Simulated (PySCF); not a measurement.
**C6H7Br: a tour of settings**

Aim: see how C6H7Br (`C=C/C=C/C=C/Br`) answers to the choice of functional, basis, grid and SCF options, and what happens with inputs that are wrong on purpose.

Programs: PySCF 2.14.0, with density-fitted response routines of our own. Each step states its level of theory. These are calculated values for one molecule, in the gas phase or a continuum, unless marked as measured. Atoms are numbered from 0 throughout.

**1. Starting geometry**

14 atoms, charge 0, multiplicity 1; geometry from: GFN2-xTB.

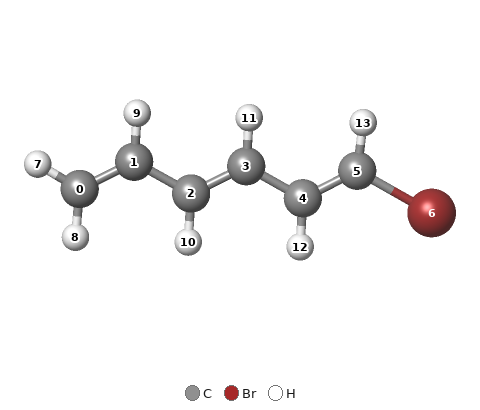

As it starts; carbon grey, bromine red, hydrogen white, atoms numbered.

**2. Ultraviolet spectrum: wB97X-D/def2-SVPD**

What the job is given:

```
{"job": {"kind": "uv", "xc": "wB97X-D", "basis": "def2-SVPD", "nstates": 25, "ntriplets": 0, "tda": false, "scf": {"damp": 2.0, "max_cycle": 93}}, "charge": 0, "multiplicity": 1}
C     -2.880397     1.038282     0.753522
C     -1.885293     0.153449     0.785012
C     -0.558195     0.433991     0.309313
C      0.449397    -0.456387     0.338203
C      1.770805    -0.167696    -0.138930
C      2.762677    -1.058580    -0.104958
Br     4.500256    -0.676565    -0.734006
H     -3.865157     0.801358     1.116553
H     -2.738295     2.031981     0.361340
H     -2.053479    -0.838758     1.183710
H     -0.386824     1.425868    -0.088973
H      0.279375    -1.448657     0.736216
H      1.946967     0.821600    -0.539114
H      2.657486    -2.060359     0.279970
```

Method: TDDFT wB97X-D/def2-SVPD, vertical, gas phase, core orbitals frozen in the response.

Command:

```sh
$ OMP_NUM_THREADS=1 python probes_run.py task.json out
```

This one command runs all jobs of the session in turn.

The log of the run:

```text
damping 2.00 in the first 6 cycles
final grid: 117928 points
cycle   1  E = -2806.4172591158  dE =  2.498e-03  |g| = 3.256e-01  |ddm| = 6.867e+00
cycle   2  E = -2805.5459064290  dE =  8.714e-01  |g| = 1.402e+00  |ddm| = 2.511e+00
cycle   3  E = -2773.7351017882  dE =  3.181e+01  |g| = 8.686e+00  |ddm| = 3.682e+01
cycle   4  E = -2380.1542906193  dE =  3.936e+02  |g| = 2.276e+01  |ddm| = 6.591e+02
cycle   5  E = -1747.2231314419  dE =  6.329e+02  |g| = 1.734e+01  |ddm| = 1.567e+03
cycle   6  E = -2411.2378702529  dE = -6.640e+02  |g| = 1.200e+01  |ddm| = 2.100e+03
cycle   7  E = -1985.9689718809  dE =  4.253e+02  |g| = 2.453e+01  |ddm| = 1.007e+03
cycle   8  E = -2191.0779180104  dE = -2.051e+02  |g| = 2.087e+01  |ddm| = 6.461e+02
cycle   9  E = -2519.3088419781  dE = -3.282e+02  |g| = 1.600e+01  |ddm| = 5.170e+02
cycle  10  E = -2560.7584551396  dE = -4.145e+01  |g| = 1.452e+01  |ddm| = 1.993e+02
cycle  11  E = -2748.3348567663  dE = -1.876e+02  |g| = 1.002e+01  |ddm| = 8.760e+01
cycle  12  E = -2786.6611036898  dE = -3.833e+01  |g| = 5.894e+00  |ddm| = 5.749e+01
cycle  13  E = -2788.3348536356  dE = -1.674e+00  |g| = 5.482e+00  |ddm| = 6.611e+01
cycle  14  E = -2801.5349751374  dE = -1.320e+01  |g| = 3.437e+00  |ddm| = 2.966e+01
cycle  15  E = -2793.0857359763  dE =  8.449e+00  |g| = 4.334e+00  |ddm| = 1.324e+01
cycle  16  E = -2805.7334850718  dE = -1.265e+01  |g| = 1.394e+00  |ddm| = 1.293e+01
cycle  17  E = -2806.3727937082  dE = -6.393e-01  |g| = 4.540e-01  |ddm| = 3.082e+00
cycle  18  E = -2806.4410257338  dE = -6.823e-02  |g| = 1.715e-01  |ddm| = 1.297e+00
cycle  19  E = -2806.4512397022  dE = -1.021e-02  |g| = 6.061e-02  |ddm| = 4.971e-01
cycle  20  E = -2806.4524074948  dE = -1.168e-03  |g| = 2.713e-02  |ddm| = 1.728e-01
cycle  21  E = -2806.4527361217  dE = -3.286e-04  |g| = 1.115e-02  |ddm| = 1.219e-01
cycle  22  E = -2806.4527805350  dE = -4.441e-05  |g| = 5.718e-03  |ddm| = 6.260e-02
cycle  23  E = -2806.4527907494  dE = -1.021e-05  |g| = 1.292e-03  |ddm| = 1.429e-02
cycle  24  E = -2806.4527914451  dE = -6.957e-07  |g| = 5.518e-04  |ddm| = 4.589e-03
cycle  25  E = -2806.4527915781  dE = -1.330e-07  |g| = 1.976e-04  |ddm| = 1.818e-03
cycle  26  E = -2806.4527915951  dE = -1.693e-08  |g| = 6.605e-05  |ddm| = 1.063e-03
cycle  27  E = -2806.4527915970  dE = -1.933e-09  |g| = 2.080e-05  |ddm| = 2.185e-04
cycle  28  E = -2806.4527915972  dE = -2.319e-10  |g| = 6.168e-06  |ddm| = 8.125e-05
converged SCF energy = -2806.4527915972

Static polarisability (au): isotropic 119.627, principal 62.446 79.405 217.029

Singlet excitations
state   eV       nm        f      main configurations
  1   4.7087    263.3   1.29477   H->L 0.97
  2   5.5603    223.0   0.00034   H->L+1 0.73, H-1->L+1 0.15
  3   6.2652    197.9   0.00016   H-2->L 0.87, H-2->L+3 0.12
  4   6.3671    194.7   0.01573   H-1->L 0.90
  5   6.6129    187.5   0.00006   H->L+2 0.87
  6   6.6636    186.1   0.01853   H->L+3 0.85
  7   6.7525    183.6   0.00023   H->L+4 0.80
  8   6.8143    181.9   0.00082   H-2->L+1 0.90
  9   7.0688    175.4   0.00105   H->L+7 0.61, H->L+8 0.19, H-3->L 0.09
 10   7.0822    175.1   0.02683   H->L+5 0.75, H-1->L+4 0.10
 11   7.1833    172.6   0.00010   H-4->L 0.91
 12   7.4951    165.4   0.00684   H->L+6 0.63
 13   7.6307    162.5   0.00084   H-1->L+1 0.18, H->L+9 0.15, H->L+11 0.13
 14   7.6623    161.8   0.00003   H-3->L 0.74, H-1->L+3 0.09, H->L+7 0.09
 15   7.7598    159.8   0.00116   H-6->L 0.26, H->L+9 0.25, H-1->L+1 0.18
 16   7.7882    159.2   0.00003   H-6->L 0.56, H->L+9 0.16
 17   8.0071    154.8   0.00003   H-7->L 0.85
 18   8.0361    154.3   0.01303   H->L+8 0.68, H->L+7 0.17
 19   8.3323    148.8   0.02618   H->L+10 0.66, H-1->L+6 0.10
 20   8.3400    148.7   0.07235   H-2->L+5 0.42, H-2->L+4 0.29, H-2->L+2 0.11
 21   8.4013    147.6   0.00192   H->L+11 0.60, H->L+9 0.11
 22   8.5054    145.8   0.06659   H-5->L 0.76
 23   8.8815    139.6   0.00552   H->L+13 0.71
 24   8.8965    139.4   0.00005   H-8->L 0.58, H-6->L+3 0.11
 25   8.9020    139.3   0.03727   H-2->L+2 0.47, H-2->L+6 0.20, H-1->L+3 0.12
```

It took 81 s on 1 thread of Intel Xeon Platinum 8488C, shared host; peak memory 0.94 GiB.

Despite a damping factor outside the range 0 to 1, the SCF converged in 28 cycles.

Frontier orbitals and where they lie:

```tsv
orbital	eV	atoms
HOMO−3	-11.47	Br6 28 %, C1 17 %, C2 14 %
HOMO−2	-10.24	Br6 84 %, C5 10 %
HOMO−1	-10.02	Br6 36 %, C1 14 %, C0 14 %
HOMO	-7.98	C5 16 %, C2 15 %, C0 14 %
LUMO	-0.08	C5 18 %, C0 16 %, C2 16 %
LUMO+1	1.68	Br6 72 %, C5 18 %
LUMO+2	2.45	Br6 28 %, H11 13 %, H13 11 %
```

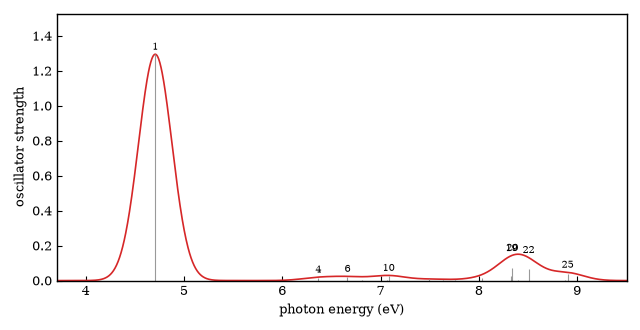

Absorption spectrum from the 25 singlet states computed; above the last one it falls off for lack of states. Lines are broadened to a width of 0.40 eV (Gaussian).

Further results of this job:

```tsv
property	computed
dipole moment (D)	1.81
polarisability (Å³)	17.73
HOMO–LUMO gap (eV)	7.90
−ε(HOMO) (eV)	7.98
```

**3. NMR shieldings: PBE0/pcseg-1**

Settings changed since step 2:

```diff
@@ -1,2 +1,2 @@
-{"job": {"kind": "uv", "xc": "wB97X-D", "basis": "def2-SVPD", "nstates": 25, "ntriplets": 0, "tda": false, "scf": {"damp": 2.0, "max_cycle": 93}}, "charge": 0, "multiplicity": 1}
+{"job": {"kind": "nmr", "xc": "PBE0", "basis": "pcseg-1", "pop": true, "scf": {"max_cycle": 96}}, "charge": -1, "multiplicity": 1}
 C     -2.880397     1.038282     0.753522
```

Level: PBE0/pcseg-1.

The log of the run:

```text
RuntimeError: Electron number 79 and spin 0 are not consistent
Note mol.spin = 2S = Nalpha - Nbeta, not 2S+1
```

It took 0.02 s on 1 thread of Intel Xeon Platinum 8488C, shared host.

Why it failed: Charge and multiplicity don't fit the number of electrons: an even count needs an odd multiplicity, and the reverse. Cure: mend the charge or the multiplicity.

**4. Excited states and response: X3LYP/def2-SVPD in methanol**

Settings changed since step 3:

```diff
@@ -1,2 +1,2 @@
-{"job": {"kind": "nmr", "xc": "PBE0", "basis": "pcseg-1", "pop": true, "scf": {"max_cycle": 96}}, "charge": -1, "multiplicity": 1}
+{"job": {"kind": "uv", "xc": "X3LYP", "basis": "def2-SVPD", "solvent": "methanol", "nstates": 25, "ntriplets": 2, "tda": false, "scf": {"conv": 1e-08}}, "charge": 0, "multiplicity": 1}
 C     -2.880397     1.038282     0.753522
```

Method: TDDFT X3LYP/def2-SVPD, vertical, IEF-PCM methanol (non-equilibrium linear response), core orbitals frozen in the response.

The log of the run:

```text
final grid: 117928 points
cycle   1  E = -2806.2554724154  dE = -2.549e-01  |g| = 3.810e-01  |ddm| = 7.544e+00
cycle   2  E = -2806.2389694431  dE =  1.650e-02  |g| = 4.479e-01  |ddm| = 1.723e+00
cycle   3  E = -2806.2923370075  dE = -5.337e-02  |g| = 1.061e-01  |ddm| = 1.001e+00
cycle   4  E = -2806.2951775276  dE = -2.841e-03  |g| = 3.439e-02  |ddm| = 2.978e-01
cycle   5  E = -2806.2954839420  dE = -3.064e-04  |g| = 7.416e-03  |ddm| = 8.264e-02
cycle   6  E = -2806.2954982554  dE = -1.431e-05  |g| = 2.920e-03  |ddm| = 2.242e-02
cycle   7  E = -2806.2955000133  dE = -1.758e-06  |g| = 7.870e-04  |ddm| = 5.760e-03
cycle   8  E = -2806.2955001546  dE = -1.414e-07  |g| = 2.454e-04  |ddm| = 1.466e-03
cycle   9  E = -2806.2955001691  dE = -1.445e-08  |g| = 6.717e-05  |ddm| = 5.691e-04
cycle  10  E = -2806.2955001702  dE = -1.115e-09  |g| = 2.386e-05  |ddm| = 2.031e-04
converged SCF energy = -2806.2955001702

Static polarisability (au): isotropic 175.258, principal 87.080 113.733 324.961

Singlet excitations
state   eV       nm        f      main configurations
  1   4.2803    289.7   1.35998   H->L 0.98
  2   4.9463    250.7   0.00057   H->L+1 0.96
  3   5.5287    224.3   0.00838   H-1->L 0.69, H->L+2 0.29
  4   5.6138    220.9   0.00006   H-2->L 0.98
  5   5.9548    208.2   0.00244   H->L+3 0.94
  6   6.0630    204.5   0.00079   H->L+4 0.98
  7   6.2258    199.1   0.01422   H->L+5 0.94
  8   6.2430    198.6   0.03381   H->L+2 0.61, H-1->L 0.25, H-3->L 0.09
  9   6.5094    190.5   0.00132   H->L+6 0.78, H-3->L 0.17
 10   6.7236    184.4   0.00689   H->L+7 0.86
 11   6.7240    184.4   0.00197   H-2->L+1 0.98
 12   6.7657    183.3   0.00023   H-4->L 0.97
 13   6.7774    182.9   0.00035   H-1->L+1 0.76, H->L+7 0.09
 14   6.9541    178.3   0.00589   H->L+8 0.94
 15   6.9812    177.6   0.00016   H->L+9 0.87, H-1->L+1 0.08
 16   7.1516    173.4   0.00936   H-3->L 0.70, H->L+6 0.14
 17   7.3379    169.0   0.00008   H-6->L 0.95
 18   7.4886    165.6   0.00748   H->L+10 0.94
 19   7.6412    162.3   0.00033   H->L+11 0.50, H-7->L 0.45
 20   7.6525    162.0   0.00004   H-7->L 0.51, H->L+11 0.43
 21   7.7864    159.2   0.05645   H-5->L 0.42, H-1->L+2 0.30, H-2->L+3 0.21
 22   7.8152    158.6   0.03066   H-1->L+3 0.92
 23   7.8284    158.4   0.04492   H-2->L+3 0.68, H-1->L+2 0.20
 24   7.9331    156.3   0.00141   H-2->L+2 0.89
 25   7.9788    155.4   0.00031   H-1->L+4 0.86

Triplet excitations (Tamm-Dancoff, eV): 2.4450 4.1569
```

Wall time 57 s (1 thread of Intel Xeon Platinum 8488C, shared host); peak memory 1.1 GiB.

This run: HOMO -6.04 eV, LUMO -1.65 eV; lowest singlet 4.28 eV.

(Continued in part 2 of 2.)
